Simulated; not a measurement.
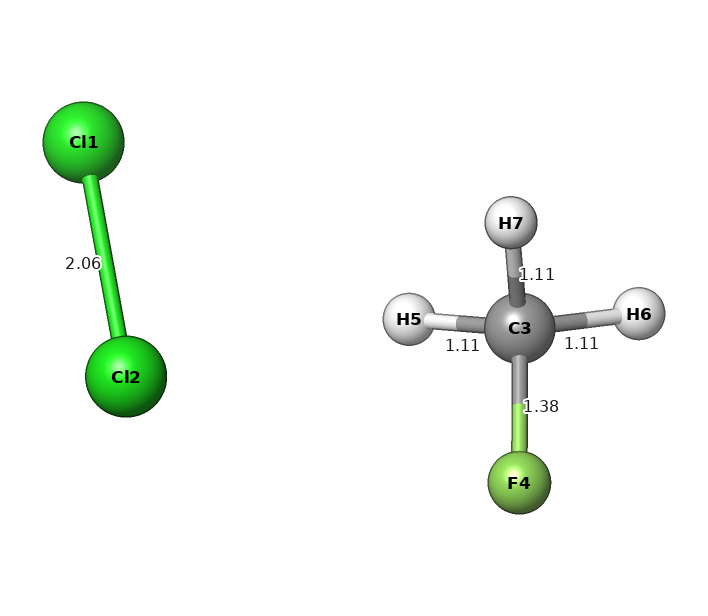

Bond lengths are marked in Å; every bond is drawn as one stick. Computed geometry: PBE-D4/def2-SVP optimisation. No frequency run is at hand to confirm it as a minimum.

### Assign a bond order to each marked bond.

Cl1–Cl2 single; C3–F4 single; C3–H5 single; C3–H6 single; C3–H7 single.

### Write the SMILES.

CF.ClCl

Cost: the calculation behind this (7 atoms in its input) took 2.5 s (wall time) on 4 threads of AMD EPYC 9R45. The host was shared with other jobs. The program was a development build.
